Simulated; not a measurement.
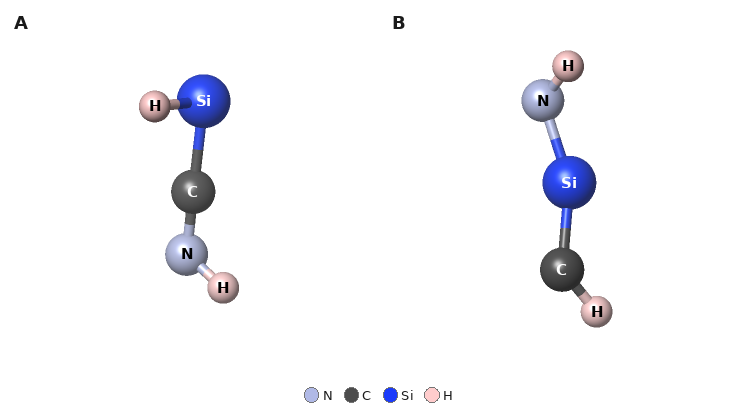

2 stationary structures of one formula. Charge −1, singlet. Geometries: PBE0-D4/def2-TZVPD. Electronic energies: RHF-CCSD(T) (frozen core)/def2-TZVPPD, without zero-point energy. No frequency run is at hand to confirm each as a minimum.

> Rank them by energy, lowest first.

A is lowest (C1); B lies 90.7 kJ/mol above it.

Give E(B) − E(A) in kJ/mol at these levels too: PBE0-D4/def2-TZVPD; PBE-D4/def2-TZVPPD; RHF-CCSD(T) (frozen core)/def2-TZVPPD; PBE0-D4/def2-TZVPPD; ωB97M-V/def2-TZVPPD; r2SCAN-D4/def2-TZVPPD; B3LYP-D4/def2-TZVPPD.

| level | E(B) − E(A) (kJ/mol) |
| --- | --- |
| PBE0-D4/def2-TZVPD | +114.5 |
| PBE-D4/def2-TZVPPD | +107.1 |
| RHF-CCSD(T) (frozen core)/def2-TZVPPD | +90.7 |
| PBE0-D4/def2-TZVPPD | +113.3 |
| ωB97M-V/def2-TZVPPD | +106.8 |
| r2SCAN-D4/def2-TZVPPD | +103.5 |
| B3LYP-D4/def2-TZVPPD | +109.3 |

Run times: 14 timed runs behind this (inputs of 5 atoms) took 1.1 to 25 s of wall time each (median 2.4 s), on 2 threads of Arm Neoverse V2. The hosts were shared, so the times are rough. The program was a development build.
